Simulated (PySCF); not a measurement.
## C$_{6}$H$_{13}$F: geometry relaxation

System: C$_{6}$H$_{13}$F.
Method: PBE0-D3(BJ)/def2-SVP geometry optimisation from a GFN2-xTB Hessian, gas phase (PySCF 2.14.0).

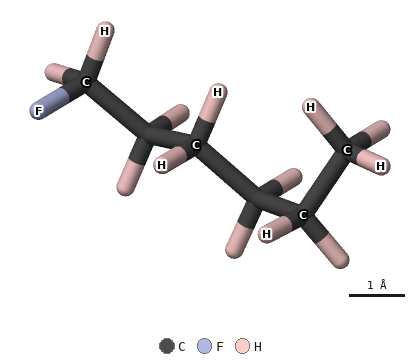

**Figure 1.** The input geometry (stick view, seen at a tilt). Bond lengths as drawn: C–C 1.52 to 1.53 Å, C–F 1.38 Å and C–H 1.09 to 1.10 Å.

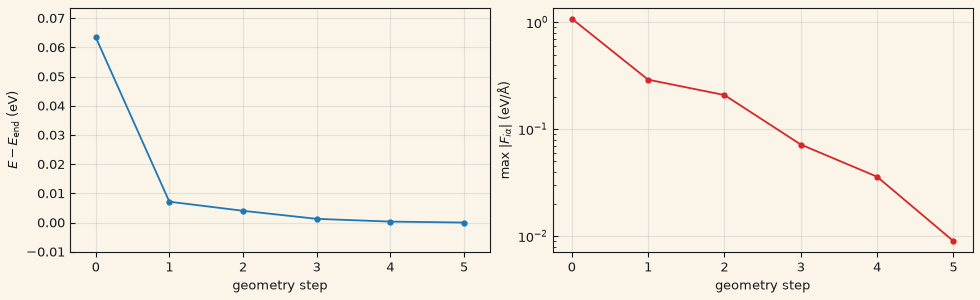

**Figure 2.** Progress of the relaxation, step by step (steps are counted from 0).

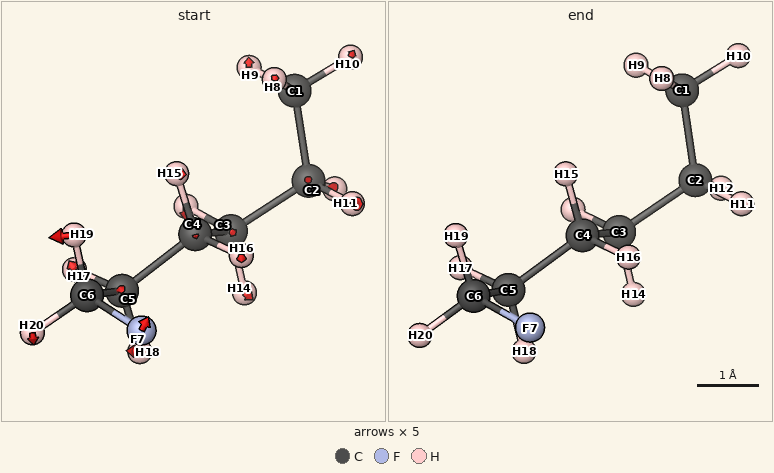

**Figure 3.** Before (left) and after (right) the relaxation, at one scale (ball-and-stick view, seen at a tilt). The red arrows give the displacements, magnified 5 times. After 5 geometry steps the energy has fallen by 0.063 eV. Largest force component: 1.1 eV/Å at the start, 0.009 eV/Å at the end. The atom that moves furthest after the best rigid fit is H19 (0.090 Å). By element the largest moves are H 0.090 Å, F 0.056 Å, C 0.027 Å. Among the contacts that change: C3–H13 1.093 → 1.106 Å, C1–H10 1.088 → 1.101 Å, C5–C6 1.521 → 1.509 Å, C6–H19 1.095 → 1.105 Å. (Atoms are counted from 1 in the order of the input.)

The input that produced these results follows, with the program's output.

## Input file
```
{"job": {"kind": "geom", "xc": "PBE0", "basis": "def2-SVP", "d3": "d3bj", "grid": 1, "maxiter": 40}, "charge": 0, "multiplicity": 1}
C     -2.613459     0.747507    -0.096079
C     -1.801470     0.078422    -1.198964
C     -0.621401    -0.736736    -0.669196
C      0.466358     0.123257    -0.030583
C      1.678785    -0.711911     0.378035
C      2.776627     0.143151     0.993222
F      3.291937     1.012447     0.059980
H     -2.022729     1.495830     0.425519
H     -2.953738     0.009159     0.627133
H     -3.486414     1.241156    -0.517209
H     -1.431686     0.839342    -1.889607
H     -2.457556    -0.588513    -1.763334
H     -0.984993    -1.463114     0.061880
H     -0.183531    -1.295818    -1.499773
H      0.070223     0.627224     0.852735
H      0.786795     0.888513    -0.740374
H      1.386001    -1.466892     1.110141
H      2.083661    -1.224161    -0.497229
H      2.395892     0.759779     1.814378
H      3.615550    -0.467965     1.342681
```

The first line tells a small driver script what to run in PySCF; the rest is the geometry in Å.

Launch command:
```bash
OMP_NUM_THREADS=1 python <driver script> task.json out
```

## The program's output
```
step      E/eV     max force
  0     -9134.56730   1.1181
  1     -9134.62365   0.3354
  2     -9134.62676   0.2288
  3     -9134.62952   0.1009
  4     -9134.63046   0.0363
  5     -9134.63079   0.0121
```

## Trajectory as extended XYZ (Å, eV, eV/Å), 6 frames, from step=0 to step=5
```
20
Properties=species:S:1:pos:R:3:forces:R:3 step=0 energy=-9134.56730
C    -2.6135    0.7475   -0.0961    0.2850  -0.2130  -0.5860
C    -1.8015    0.0784   -1.1990    0.0430  -0.2290   0.6820
C    -0.6214   -0.7367   -0.6692   -0.0470   0.8440  -0.1330
C     0.4664    0.1233   -0.0306    0.0750  -0.9680  -0.1350
C     1.6788   -0.7119    0.3780    0.0930   1.0830   0.2620
C     2.7766    0.1432    0.9932   -0.0170  -0.1500  -0.5360
F     3.2919    1.0124    0.0600   -0.0560   0.1190  -0.2430
H    -2.0227    1.4958    0.4255    0.1870   0.3390   0.3000
H    -2.9537    0.0092    0.6271   -0.1800  -0.2650   0.3570
H    -3.4864    1.2412   -0.5172   -0.3830   0.2440  -0.0740
H    -1.4317    0.8393   -1.8896    0.1020   0.2090  -0.3320
H    -2.4576   -0.5885   -1.7633   -0.1930  -0.1490  -0.2710
H    -0.9850   -1.4631    0.0619   -0.0990  -0.3440   0.2060
H    -0.1835   -1.2958   -1.4998    0.1590  -0.2690  -0.2150
H     0.0702    0.6272    0.8527   -0.1130   0.2760   0.2810
H     0.7868    0.8885   -0.7404    0.1110   0.3170  -0.1630
H     1.3860   -1.4669    1.1101   -0.0940  -0.3340   0.2160
H     2.0837   -1.2242   -0.4972    0.1700  -0.2560  -0.2250
H     2.3959    0.7598    1.8144   -0.1470  -0.0260   0.3550
H     3.6156   -0.4680    1.3427    0.1030  -0.2280   0.2540
20
Properties=species:S:1:pos:R:3:forces:R:3 step=1 energy=-9134.62365
C    -2.6186    0.7585   -0.1063   -0.0540   0.0230   0.1040
C    -1.8149    0.0659   -1.1942    0.0310   0.0660  -0.1570
C    -0.6126   -0.7255   -0.6914    0.0000  -0.1900   0.0600
C     0.4769    0.1125   -0.0404   -0.0060   0.1850   0.0480
C     1.6819   -0.6986    0.4106    0.0500  -0.1860  -0.1480
C     2.7943    0.1430    0.9866   -0.0340   0.2430   0.1820
F     3.1966    1.0977    0.0696   -0.0330  -0.2360   0.2350
H    -2.0232    1.5134    0.4327   -0.0180  -0.0250  -0.0210
H    -2.9846    0.0326    0.6410    0.0180   0.0390  -0.0340
H    -3.4976    1.2759   -0.5222    0.0270  -0.0200   0.0030
H    -1.4661    0.8164   -1.9305   -0.0370  -0.0620   0.0590
H    -2.4791   -0.6158   -1.7546    0.0380   0.0250   0.0220
H    -0.9584   -1.4960    0.0275    0.0260   0.0580  -0.0640
H    -0.1698   -1.2843   -1.5365   -0.0300   0.0260   0.0330
H     0.0678    0.6583    0.8312    0.0260  -0.0320  -0.0620
H     0.8190    0.8883   -0.7498   -0.0170  -0.0520   0.0550
H     1.3807   -1.4437    1.1717    0.0400   0.0540  -0.0490
H     2.0844   -1.2774   -0.4446   -0.0630   0.0650   0.0880
H     2.4472    0.6683    1.9073    0.1410  -0.0890  -0.2910
H     3.6709   -0.4789    1.2556   -0.1040   0.1100  -0.0640
20
Properties=species:S:1:pos:R:3:forces:R:3 step=2 energy=-9134.62676
C    -2.6262    0.7380   -0.0859   -0.0570   0.0570   0.1150
C    -1.8204    0.0753   -1.1914    0.0300   0.0380  -0.1610
C    -0.6058   -0.7136   -0.7113   -0.0140  -0.1980   0.0520
C     0.4829    0.1234   -0.0572   -0.0050   0.1920   0.0530
C     1.6782   -0.6918    0.4125   -0.0030  -0.2090  -0.0930
C     2.7930    0.1437    0.9915   -0.0090  -0.0760   0.0680
F     3.3004    0.9936    0.0393    0.0280   0.0650  -0.0500
H    -2.0396    1.4956    0.4612   -0.0300  -0.0530  -0.0430
H    -2.9746   -0.0041    0.6542    0.0200   0.0370  -0.0450
H    -3.5179    1.2480   -0.4864    0.0560  -0.0380   0.0090
H    -1.4855    0.8423   -1.9169   -0.0300  -0.0570   0.0630
H    -2.4802   -0.6034   -1.7614    0.0420   0.0280   0.0350
H    -0.9390   -1.4983    0.0000    0.0330   0.0910  -0.0780
H    -0.1659   -1.2585   -1.5679   -0.0400   0.0430   0.0500
H     0.0680    0.6781    0.8072    0.0400  -0.0570  -0.0770
H     0.8357    0.8940   -0.7677   -0.0220  -0.0600   0.0440
H     1.3625   -1.4291    1.1764    0.0320   0.0790  -0.0560
H     2.0868   -1.2828   -0.4320   -0.0540   0.0760   0.1090
H     2.4277    0.7535    1.8359   -0.0160   0.0380   0.0340
H     3.6147   -0.4933    1.3632    0.0000   0.0020  -0.0300
20
Properties=species:S:1:pos:R:3:forces:R:3 step=3 energy=-9134.62952
C    -2.6288    0.7493   -0.1015    0.0150  -0.0150  -0.0190
C    -1.8129    0.0706   -1.1931   -0.0220  -0.0110   0.0420
C    -0.6148   -0.7246   -0.6833    0.0170   0.0670  -0.0280
C     0.4755    0.1198   -0.0366    0.0010  -0.0490  -0.0280
C     1.6861   -0.6940    0.3950   -0.0100   0.0720   0.0700
C     2.7949    0.1428    0.9870   -0.0190  -0.0130  -0.0300
F     3.2786    1.0282    0.0524    0.0010   0.0350  -0.0290
H    -2.0399    1.5005    0.4467    0.0010   0.0100   0.0060
H    -2.9955    0.0154    0.6347   -0.0020  -0.0010   0.0030
H    -3.5057    1.2648   -0.5206   -0.0120   0.0100  -0.0010
H    -1.4612    0.8274   -1.9152    0.0110   0.0180  -0.0240
H    -2.4689   -0.6070   -1.7645   -0.0080  -0.0050  -0.0070
H    -0.9630   -1.4862    0.0365   -0.0090  -0.0410   0.0320
H    -0.1739   -1.2864   -1.5245    0.0120  -0.0100  -0.0140
H     0.0728    0.6540    0.8403   -0.0170   0.0230   0.0290
H     0.8075    0.8991   -0.7425    0.0060   0.0170  -0.0170
H     1.3907   -1.4504    1.1422   -0.0100  -0.0250   0.0220
H     2.0899   -1.2501   -0.4659    0.0330  -0.0480  -0.0550
H     2.4317    0.7271    1.8505   -0.0170  -0.0020   0.0360
H     3.6320   -0.4895    1.3258    0.0290  -0.0310   0.0140
20
Properties=species:S:1:pos:R:3:forces:R:3 step=4 energy=-9134.63046
C    -2.6235    0.7501   -0.0965    0.0090  -0.0100  -0.0270
C    -1.8161    0.0696   -1.1931    0.0060  -0.0040   0.0240
C    -0.6116   -0.7230   -0.6928   -0.0060   0.0320  -0.0060
C     0.4790    0.1214   -0.0477    0.0000  -0.0360   0.0020
C     1.6828   -0.6953    0.3997    0.0030   0.0360   0.0040
C     2.7906    0.1415    0.9929   -0.0040   0.0050  -0.0100
F     3.2614    1.0426    0.0655   -0.0030   0.0020  -0.0040
H    -2.0342    1.5092    0.4400    0.0080   0.0120   0.0090
H    -2.9768    0.0189    0.6484   -0.0060  -0.0090   0.0110
H    -3.5087    1.2572   -0.5086   -0.0110   0.0080  -0.0030
H    -1.4717    0.8250   -1.9213    0.0020   0.0060  -0.0090
H    -2.4761   -0.6108   -1.7567   -0.0060  -0.0040  -0.0080
H    -0.9531   -1.4901    0.0264   -0.0040  -0.0100   0.0070
H    -0.1729   -1.2801   -1.5386    0.0070  -0.0070  -0.0080
H     0.0733    0.6664    0.8225   -0.0030   0.0060   0.0060
H     0.8193    0.8927   -0.7589    0.0050   0.0110  -0.0060
H     1.3791   -1.4440    1.1520   -0.0060  -0.0110   0.0080
H     2.0901   -1.2628   -0.4547    0.0030  -0.0090  -0.0090
H     2.4292    0.7123    1.8672   -0.0040  -0.0070   0.0090
H     3.6348   -0.4900    1.3176    0.0090  -0.0100   0.0090
20
Properties=species:S:1:pos:R:3:forces:R:3 step=5 energy=-9134.63079
C    -2.6216    0.7543   -0.0993   -0.0030  -0.0020   0.0050
C    -1.8169    0.0666   -1.1929    0.0010   0.0080  -0.0090
C    -0.6122   -0.7243   -0.6913    0.0010  -0.0090   0.0010
C     0.4777    0.1198   -0.0450    0.0010   0.0080  -0.0050
C     1.6843   -0.6946    0.3975   -0.0040  -0.0070   0.0070
C     2.7906    0.1417    0.9935    0.0020   0.0060   0.0070
F     3.2540    1.0524    0.0717   -0.0020  -0.0060   0.0090
H    -2.0304    1.5156    0.4329   -0.0010  -0.0010  -0.0020
H    -2.9755    0.0276    0.6509    0.0020   0.0040  -0.0060
H    -3.5071    1.2609   -0.5124    0.0020   0.0000  -0.0010
H    -1.4736    0.8178   -1.9269   -0.0020  -0.0050   0.0070
H    -2.4788   -0.6165   -1.7520    0.0030   0.0040   0.0010
H    -0.9538   -1.4925    0.0275    0.0010   0.0040  -0.0030
H    -0.1722   -1.2817   -1.5369   -0.0010   0.0020   0.0010
H     0.0721    0.6617    0.8274   -0.0020   0.0000   0.0030
H     0.8154    0.8949   -0.7540   -0.0010  -0.0010   0.0020
H     1.3831   -1.4480    1.1469    0.0000  -0.0010   0.0000
H     2.0915   -1.2582   -0.4599    0.0020  -0.0010  -0.0050
H     2.4295    0.7028    1.8749    0.0040  -0.0070  -0.0090
H     3.6387   -0.4897    1.3108   -0.0050   0.0040  -0.0020
```

## Summary

| quantity | value |
| --- | --- |
| outcome | converged |
| total energy | −335.691493 hartree |
| hardware | 1 CPU thread, shared host |
| wall time | 99 s |
| peak memory | 0.65 GiB |

Hardware used: one thread of Arm Neoverse N1. The machine was shared with other jobs.
